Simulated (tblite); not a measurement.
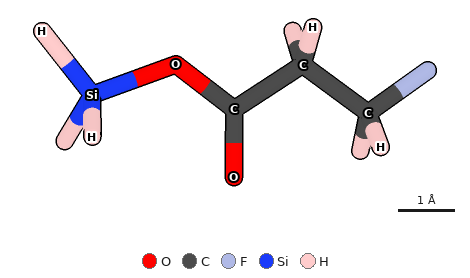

*The starting structure (stick view, seen at a tilt).*

# Run report: C3H7FO2Si, geometry relaxation (part 1 of 2)

System: C3H7FO2Si, SMILES O=C(CCF)O[SiH3].
Method: GFN2-xTB geometry optimisation, gas phase (tblite 0.8.0).

It belongs to a series of runs on one base structure; here: H on C replaced by CH2F.

## Input
```
{"job": {"kind": "relax", "xc": "GFN2-xTB", "basis": "xTB"}, "charge": 0, "multiplicity": 1}
O     -0.344000    -1.080400     0.778400
C     -0.164700    -0.153600    -0.013500
C      1.205500     0.297300    -0.459000
C      2.285400    -0.521800     0.168100
F      3.488600    -0.077300    -0.261900
O     -1.121500     0.601700    -0.593900
Si    -2.734100     0.386200    -0.323700
H      1.338400     1.358400    -0.189400
H      1.264200     0.209100    -1.550800
H      2.200400    -1.588200    -0.087800
H      2.274700    -0.446100     1.266000
H     -3.053900     0.602200     1.114100
H     -3.492900     1.383000    -1.108500
H     -3.146800    -0.971000    -0.765100
```

The first line tells a small driver script what to run in tblite; the rest is the geometry in Å.

Run on 1 CPU thread, shared host.

Command:
```bash
OMP_NUM_THREADS=1 python <driver script> task.json out
```

## What the program printed
```
step      E/eV     max force
  0    -670.72885    2.796
  1    -670.80183    2.911
  2    -670.85658    0.646
  3    -670.87312    0.415
  4    -670.89117    0.324
  5    -670.89848    0.287
  6    -670.91334    0.358
  7    -670.91963    0.260
  8    -670.92341    0.127
  9    -670.92605    0.124
 10    -670.92928    0.143
 11    -670.93263    0.131
 12    -670.93527    0.113
 13    -670.93647    0.074
 14    -670.93686    0.053
 15    -670.93704    0.042
 16    -670.93721    0.041
 17    -670.93741    0.040
 18    -670.93756    0.032
 19    -670.93763    0.018
 20    -670.93765    0.014
 21    -670.93767    0.012
 22    -670.93770    0.014
 23    -670.93771    0.010
 24    -670.93773    0.012
 25    -670.93776    0.014
 26    -670.93779    0.017
 27    -670.93781    0.013
 28    -670.93782    0.010
```

## Trajectory as extended XYZ (Å, eV, eV/Å), 29 frames, from step=0 to step=28
```
14
Properties=species:S:1:pos:R:3:forces:R:3 step=0 energy=-670.72885
O    -0.3440   -1.0804    0.7784   -0.1230   2.1260  -1.8120
C    -0.1647   -0.1536   -0.0135   -0.3590  -1.0290   0.9850
C     1.2055    0.2973   -0.4590   -0.5940   0.4550  -0.2580
C     2.2854   -0.5218    0.1681    0.0360  -0.7860   0.7670
F     3.4886   -0.0773   -0.2619    0.6770   0.1150  -0.1780
O    -1.1215    0.6017   -0.5939    0.6160  -0.8050   0.6350
Si   -2.7341    0.3862   -0.3237   -1.2930  -0.3170   0.3830
H     1.3384    1.3584   -0.1894   -0.0990  -0.2450  -0.1630
H     1.2642    0.2091   -1.5508   -0.0520   0.1330   0.0890
H     2.2004   -1.5882   -0.0878    0.0450   0.1360  -0.0990
H     2.2747   -0.4461    1.2660    0.0130   0.0840  -0.1150
H    -3.0539    0.6022    1.1141    0.2670  -0.1100  -0.4540
H    -3.4929    1.3830   -1.1085    0.5960  -0.1400   0.0690
H    -3.1468   -0.9710   -0.7651    0.2700   0.3830   0.1520
14
Properties=species:S:1:pos:R:3:forces:R:3 step=1 energy=-670.80183
O    -0.3457   -1.0500    0.7525   -0.7470  -1.4740   1.2610
C    -0.1698   -0.1683    0.0006    0.5680   2.2050  -1.8130
C     1.1970    0.3038   -0.4627   -0.0640  -0.1230   0.0900
C     2.2859   -0.5330    0.1791    0.0770   0.0510  -0.0150
F     3.4982   -0.0757   -0.2644    0.2170  -0.0950   0.0340
O    -1.1127    0.5902   -0.5848   -0.3750  -0.4690   0.4150
Si   -2.7526    0.3817   -0.3183   -0.4180  -0.1500   0.1690
H     1.3370    1.3549   -0.1918   -0.0990  -0.0600  -0.0990
H     1.2634    0.2110   -1.5496   -0.0750   0.1070   0.0170
H     2.2010   -1.5862   -0.0892    0.0470  -0.0990  -0.1130
H     2.2749   -0.4449    1.2644    0.0380   0.0700   0.1670
H    -3.0500    0.6006    1.1076    0.1770  -0.0840  -0.2120
H    -3.4844    1.3810   -1.1075    0.4840  -0.0510   0.0030
H    -3.1429   -0.9655   -0.7630    0.1700   0.1720   0.0970
14
Properties=species:S:1:pos:R:3:forces:R:3 step=2 energy=-670.85658
O    -0.3535   -1.0556    0.7573   -0.2360   0.2720  -0.2270
C    -0.1658   -0.1511   -0.0130   -0.0140   0.0040   0.0450
C     1.1939    0.3045   -0.4629    0.2680  -0.1540   0.0640
C     2.2868   -0.5358    0.1821    0.0830   0.2000  -0.1710
F     3.5031   -0.0761   -0.2648    0.0450  -0.1390   0.0880
O    -1.1138    0.5823   -0.5782   -0.6270  -0.0960   0.1230
Si   -2.7620    0.3789   -0.3150   -0.1710  -0.1610   0.1460
H     1.3357    1.3533   -0.1934   -0.0610   0.0250  -0.0780
H     1.2625    0.2126   -1.5490   -0.0480   0.0990  -0.0210
H     2.2017   -1.5866   -0.0907    0.0440  -0.1150  -0.0940
H     2.2753   -0.4438    1.2655    0.0410   0.0560   0.1880
H    -3.0472    0.5993    1.1036    0.1300  -0.0570  -0.0660
H    -3.4773    1.3799   -1.1072    0.4320   0.0180  -0.0510
H    -3.1402   -0.9622   -0.7614    0.1160   0.0490   0.0530
14
Properties=species:S:1:pos:R:3:forces:R:3 step=3 energy=-670.87312
O    -0.3592   -1.0519    0.7542   -0.1460   0.2490  -0.2040
C    -0.1651   -0.1471   -0.0153   -0.1650  -0.1120   0.1230
C     1.1970    0.3025   -0.4621    0.1250  -0.0020  -0.0280
C     2.2883   -0.5338    0.1806    0.0860   0.0180  -0.0100
F     3.5054   -0.0783   -0.2637    0.0620  -0.1110   0.0700
O    -1.1233    0.5784   -0.5743   -0.4140   0.0030   0.0350
Si   -2.7676    0.3756   -0.3118   -0.1040  -0.1190   0.0980
H     1.3343    1.3532   -0.1951   -0.0420   0.0190  -0.0690
H     1.2615    0.2145   -1.5492   -0.0310   0.0820  -0.0190
H     2.2025   -1.5884   -0.0926    0.0510  -0.0120  -0.0560
H     2.2761   -0.4427    1.2687    0.0420   0.0400   0.0540
H    -3.0444    0.5981    1.1014    0.0840  -0.0430   0.0520
H    -3.4685    1.3798   -1.1079    0.3880   0.0450  -0.0700
H    -3.1376   -0.9605   -0.7601    0.0650  -0.0560   0.0240
14
Properties=species:S:1:pos:R:3:forces:R:3 step=4 energy=-670.89117
O    -0.3713   -1.0435    0.7475   -0.0300   0.0370  -0.0180
C    -0.1687   -0.1405   -0.0188   -0.2590  -0.0970   0.0700
C     1.2014    0.3018   -0.4628   -0.1220   0.0660  -0.0400
C     2.2926   -0.5336    0.1811    0.0090  -0.0660   0.0580
F     3.5113   -0.0836   -0.2608    0.0600  -0.0790   0.0590
O    -1.1437    0.5725   -0.5676   -0.0030   0.1660  -0.1150
Si   -2.7791    0.3682   -0.3049   -0.0100  -0.0340   0.0150
H     1.3314    1.3530   -0.1993    0.0010   0.0600  -0.0350
H     1.2594    0.2193   -1.5496    0.0020   0.0430  -0.0510
H     2.2051   -1.5899   -0.0964    0.0510   0.0640  -0.0010
H     2.2782   -0.4401    1.2728    0.0420   0.0090  -0.0680
H    -3.0384    0.5952    1.1001   -0.0030  -0.0200   0.2500
H    -3.4464    1.3809   -1.1106    0.2950   0.0890  -0.0990
H    -3.1325   -0.9599   -0.7578   -0.0300  -0.2360  -0.0250
14
Properties=species:S:1:pos:R:3:forces:R:3 step=5 energy=-670.89848
O    -0.3770   -1.0405    0.7453   -0.0250  -0.0430   0.0510
C    -0.1737   -0.1383   -0.0201   -0.1930  -0.0370   0.0090
C     1.2014    0.3020   -0.4634   -0.1820   0.0720  -0.0350
C     2.2943   -0.5339    0.1816   -0.0450  -0.0530   0.0480
F     3.5146   -0.0871   -0.2586    0.0460  -0.0560   0.0480
O    -1.1521    0.5726   -0.5667    0.1420   0.1790  -0.1350
Si   -2.7840    0.3646   -0.3019   -0.0020  -0.0250   0.0140
H     1.3303    1.3540   -0.2016    0.0060   0.0500  -0.0220
H     1.2585    0.2219   -1.5507    0.0050   0.0260  -0.0380
H     2.2070   -1.5898   -0.0980    0.0400   0.0650   0.0150
H     2.2797   -0.4389    1.2737    0.0340  -0.0020  -0.0870
H    -3.0361    0.5937    1.1035   -0.0250  -0.0230   0.2570
H    -3.4326    1.3827   -1.1133    0.2510   0.0950  -0.1020
H    -3.1309   -0.9634   -0.7572   -0.0520  -0.2470  -0.0230
14
Properties=species:S:1:pos:R:3:forces:R:3 step=6 energy=-670.91334
O    -0.3910   -1.0349    0.7417   -0.0450  -0.1220   0.1140
C    -0.1885   -0.1336   -0.0232    0.0250   0.0690  -0.0870
C     1.1971    0.3035   -0.4649   -0.1800   0.0540  -0.0160
C     2.2963   -0.5344    0.1827   -0.1400   0.0180  -0.0170
F     3.5228   -0.0966   -0.2522   -0.0270   0.0020   0.0170
O    -1.1678    0.5774   -0.5679    0.3130   0.1300  -0.1140
Si   -2.7952    0.3556   -0.2942    0.0340  -0.0200   0.0250
H     1.3277    1.3575   -0.2072   -0.0060   0.0060   0.0050
H     1.2566    0.2285   -1.5540   -0.0050  -0.0130   0.0150
H     2.2121   -1.5886   -0.1013   -0.0040   0.0400   0.0420
H     2.2840   -0.4363    1.2743   -0.0010  -0.0220  -0.0860
H    -3.0313    0.5895    1.1174   -0.0520  -0.0470   0.1610
H    -3.3949    1.3893   -1.1220    0.1560   0.0700  -0.0740
H    -3.1285   -0.9774   -0.7563   -0.0680  -0.1670   0.0150
14
Properties=species:S:1:pos:R:3:forces:R:3 step=7 energy=-670.91963
O    -0.3982   -1.0333    0.7411   -0.0600  -0.0650   0.0600
C    -0.1957   -0.1317   -0.0249    0.1180   0.0710  -0.0760
C     1.1924    0.3049   -0.4658   -0.0850   0.0240  -0.0020
C     2.2948   -0.5338    0.1824   -0.1320   0.0450  -0.0450
F     3.5258   -0.1012   -0.2487   -0.0780   0.0350  -0.0060
O    -1.1704    0.5827   -0.5710    0.2480   0.0540  -0.0560
Si   -2.7994    0.3509   -0.2901    0.0810  -0.0160   0.0220
H     1.3263    1.3595   -0.2097   -0.0250  -0.0150   0.0160
H     1.2556    0.2314   -1.5554   -0.0230  -0.0250   0.0340
H     2.2144   -1.5874   -0.1021   -0.0390   0.0180   0.0410
H     2.2861   -0.4355    1.2731   -0.0320  -0.0220  -0.0600
H    -3.0300    0.5866    1.1273   -0.0460  -0.0660   0.0510
H    -3.3737    1.3939   -1.1277    0.1220   0.0260  -0.0340
H    -3.1287   -0.9874   -0.7556   -0.0510  -0.0640   0.0530
14
Properties=species:S:1:pos:R:3:forces:R:3 step=8 energy=-670.92341
O    -0.4025   -1.0330    0.7412   -0.0570   0.0200  -0.0170
C    -0.1978   -0.1311   -0.0258    0.1190   0.0350  -0.0270
C     1.1885    0.3062   -0.4663    0.0200  -0.0030   0.0070
C     2.2914   -0.5326    0.1812   -0.0730   0.0350  -0.0400
F     3.5255   -0.1030   -0.2469   -0.1000   0.0550  -0.0250
O    -1.1669    0.5872   -0.5743    0.1090  -0.0090  -0.0020
Si   -2.7991    0.3484   -0.2879    0.1180  -0.0140   0.0130
H     1.3252    1.3604   -0.2106   -0.0400  -0.0150   0.0190
H     1.2547    0.2324   -1.5556   -0.0370  -0.0240   0.0280
H     2.2148   -1.5862   -0.1016   -0.0650   0.0010   0.0260
H     2.2865   -0.4356    1.2711   -0.0570  -0.0120  -0.0260
H    -3.0305    0.5839    1.1339   -0.0270  -0.0780  -0.0380
H    -3.3605    1.3968   -1.1313    0.1140  -0.0140   0.0020
H    -3.1301   -0.9943   -0.7542   -0.0230   0.0260   0.0820
14
Properties=species:S:1:pos:R:3:forces:R:3 step=9 energy=-670.92605
O    -0.4055   -1.0324    0.7411   -0.0360   0.0680  -0.0620
C    -0.1968   -0.1307   -0.0264    0.0670  -0.0020   0.0160
C     1.1865    0.3069   -0.4666    0.0760  -0.0160   0.0080
C     2.2879   -0.5313    0.1799   -0.0090   0.0080  -0.0150
F     3.5229   -0.1026   -0.2466   -0.0910   0.0620  -0.0390
O    -1.1618    0.5900   -0.5766   -0.0040  -0.0320   0.0200
Si   -2.7958    0.3470   -0.2866    0.1240  -0.0100   0.0020
H     1.3239    1.3607   -0.2106   -0.0430  -0.0040   0.0180
H     1.2535    0.2322   -1.5552   -0.0420  -0.0180   0.0070
H     2.2136   -1.5854   -0.1006   -0.0780  -0.0090   0.0080
H     2.2854   -0.4359    1.2691   -0.0720  -0.0010   0.0040
H    -3.0316    0.5808    1.1372   -0.0090  -0.0810  -0.0850
H    -3.3513    1.3983   -1.1333    0.1140  -0.0400   0.0240
H    -3.1315   -0.9979   -0.7519    0.0010   0.0750   0.0940
14
Properties=species:S:1:pos:R:3:forces:R:3 step=10 energy=-670.92928
O    -0.4101   -1.0308    0.7399    0.0040   0.0830  -0.0780
C    -0.1942   -0.1298   -0.0273   -0.0190  -0.0380   0.0530
C     1.1853    0.3077   -0.4668    0.0930  -0.0200   0.0050
C     2.2834   -0.5299    0.1782    0.0610  -0.0280   0.0210
F     3.5182   -0.1008   -0.2470   -0.0550   0.0620  -0.0520
O    -1.1555    0.5927   -0.5790   -0.1000  -0.0290   0.0220
Si   -2.7895    0.3450   -0.2850    0.1030   0.0030  -0.0150
H     1.3213    1.3610   -0.2102   -0.0340   0.0130   0.0150
H     1.2511    0.2317   -1.5545   -0.0370  -0.0080  -0.0220
H     2.2105   -1.5845   -0.0993   -0.0830  -0.0200  -0.0150
H     2.2826   -0.4364    1.2668   -0.0800   0.0120   0.0390
H    -3.0330    0.5752    1.1393    0.0120  -0.0760  -0.1100
H    -3.3374    1.3991   -1.1353    0.1090  -0.0590   0.0420
H    -3.1333   -1.0008   -0.7469    0.0250   0.1040   0.0950
14
Properties=species:S:1:pos:R:3:forces:R:3 step=11 energy=-670.93263
O    -0.4158   -1.0280    0.7376    0.0480   0.0530  -0.0520
C    -0.1918   -0.1281   -0.0284   -0.0900  -0.0530   0.0630
C     1.1851    0.3084   -0.4670    0.0570  -0.0140  -0.0010
C     2.2796   -0.5290    0.1769    0.0950  -0.0490   0.0480
F     3.5123   -0.0978   -0.2484   -0.0030   0.0490  -0.0550
O    -1.1504    0.5951   -0.5811   -0.1300  -0.0020   0.0040
Si   -2.7814    0.3425   -0.2832    0.0540   0.0200  -0.0310
H     1.3178    1.3615   -0.2096   -0.0150   0.0250   0.0100
H     1.2477    0.2312   -1.5543   -0.0230   0.0010  -0.0430
H     2.2055   -1.5840   -0.0982   -0.0720  -0.0260  -0.0330
H     2.2780   -0.4366    1.2650   -0.0740   0.0210   0.0650
H    -3.0342    0.5674    1.1398    0.0270  -0.0620  -0.1000
H    -3.3185    1.3991   -1.1369    0.0860  -0.0590   0.0450
H    -3.1346   -1.0022   -0.7395    0.0400   0.0960   0.0800
14
Properties=species:S:1:pos:R:3:forces:R:3 step=12 energy=-670.93527
O    -0.4206   -1.0251    0.7353    0.0690  -0.0050   0.0000
C    -0.1911   -0.1263   -0.0292   -0.1000  -0.0370   0.0370
C     1.1856    0.3087   -0.4672   -0.0070  -0.0040  -0.0040
C     2.2780   -0.5291    0.1767    0.0690  -0.0390   0.0470
F     3.5078   -0.0946   -0.2505    0.0340   0.0240  -0.0410
O    -1.1485    0.5968   -0.5826   -0.0810   0.0240  -0.0170
Si   -2.7744    0.3404   -0.2818   -0.0030   0.0320  -0.0340
H     1.3143    1.3623   -0.2092    0.0050   0.0200   0.0030
H     1.2442    0.2310   -1.5548   -0.0060   0.0070  -0.0390
H     2.2001   -1.5840   -0.0981   -0.0460  -0.0190  -0.0360
H     2.2728   -0.4362    1.2648   -0.0510   0.0200   0.0630
H    -3.0344    0.5593    1.1385    0.0310  -0.0420  -0.0560
H    -3.2996    1.3982   -1.1377    0.0460  -0.0310   0.0250
H    -3.1348   -1.0018   -0.7315    0.0400   0.0510   0.0520
14
Properties=species:S:1:pos:R:3:forces:R:3 step=13 energy=-670.93647
O    -0.4219   -1.0241    0.7344    0.0560  -0.0370   0.0300
C    -0.1924   -0.1255   -0.0295   -0.0530  -0.0100   0.0030
C     1.1857    0.3088   -0.4673   -0.0380   0.0010  -0.0030
C     2.2784   -0.5297    0.1774    0.0160  -0.0100   0.0240
F     3.5066   -0.0929   -0.2521    0.0300   0.0000  -0.0170
O    -1.1494    0.5977   -0.5833   -0.0140   0.0240  -0.0180
Si   -2.7718    0.3399   -0.2815   -0.0270   0.0290  -0.0240
H     1.3128    1.3630   -0.2091    0.0130   0.0040  -0.0030
H     1.2425    0.2311   -1.5556    0.0030   0.0070  -0.0160
H     2.1969   -1.5845   -0.0988   -0.0220  -0.0030  -0.0240
H     2.2696   -0.4357    1.2661   -0.0270   0.0130   0.0370
H    -3.0338    0.5548    1.1367    0.0250  -0.0280  -0.0130
H    -3.2899    1.3972   -1.1376    0.0110   0.0050  -0.0030
H    -3.1339   -1.0006   -0.7269    0.0290   0.0060   0.0290
14
Properties=species:S:1:pos:R:3:forces:R:3 step=14 energy=-670.93686
O    -0.4211   -1.0244    0.7346    0.0340  -0.0310   0.0260
C    -0.1938   -0.1255   -0.0294   -0.0090   0.0010  -0.0090
C     1.1851    0.3087   -0.4674   -0.0300   0.0010  -0.0020
C     2.2791   -0.5301    0.1781   -0.0150   0.0070   0.0050
F     3.5070   -0.0926   -0.2528    0.0080  -0.0110  -0.0010
O    -1.1505    0.5982   -0.5836    0.0120   0.0060  -0.0050
Si   -2.7720    0.3403   -0.2819   -0.0230   0.0200  -0.0140
H     1.3127    1.3632   -0.2091    0.0100  -0.0070  -0.0050
H     1.2422    0.2313   -1.5562    0.0030   0.0060   0.0010
H     2.1957   -1.5847   -0.0995   -0.0110   0.0090  -0.0130
H     2.2684   -0.4352    1.2673   -0.0140   0.0070   0.0120
H    -3.0330    0.5534    1.1358    0.0190  -0.0220   0.0050
H    -3.2876    1.3970   -1.1376   -0.0050   0.0260  -0.0200
H    -3.1330   -0.9999   -0.7253    0.0210  -0.0120   0.0200
14
Properties=species:S:1:pos:R:3:forces:R:3 step=15 energy=-670.93704
O    -0.4199   -1.0251    0.7351    0.0170  -0.0130   0.0110
C    -0.1946   -0.1258   -0.0293    0.0150   0.0010  -0.0070
C     1.1845    0.3086   -0.4675   -0.0100   0.0010  -0.0010
C     2.2792   -0.5301    0.1784   -0.0240   0.0120  -0.0040
F     3.5074   -0.0927   -0.2530   -0.0100  -0.0150   0.0080
O    -1.1509    0.5984   -0.5838    0.0120  -0.0110   0.0080
Si   -2.7726    0.3409   -0.2824   -0.0130   0.0130  -0.0080
H     1.3130    1.3631   -0.2092    0.0050  -0.0090  -0.0050
H     1.2422    0.2315   -1.5564    0.0010   0.0040   0.0070
H     2.1952   -1.5847   -0.1001   -0.0070   0.0150  -0.0050
H     2.2677   -0.4349    1.2680   -0.0090   0.0040  -0.0040
H    -3.0323    0.5525    1.1355    0.0160  -0.0180   0.0080
H    -3.2872    1.3974   -1.1379   -0.0110   0.0320  -0.0250
H    -3.1322   -0.9999   -0.7245    0.0170  -0.0150   0.0160
```

Run time: the GFN2-xTB geometry optimisation behind this (14 atoms in its input) took 0.16 s of wall time on one thread of Arm Neoverse V1, with a peak memory of 0.18 GiB. The machine was shared, so the time is rough.
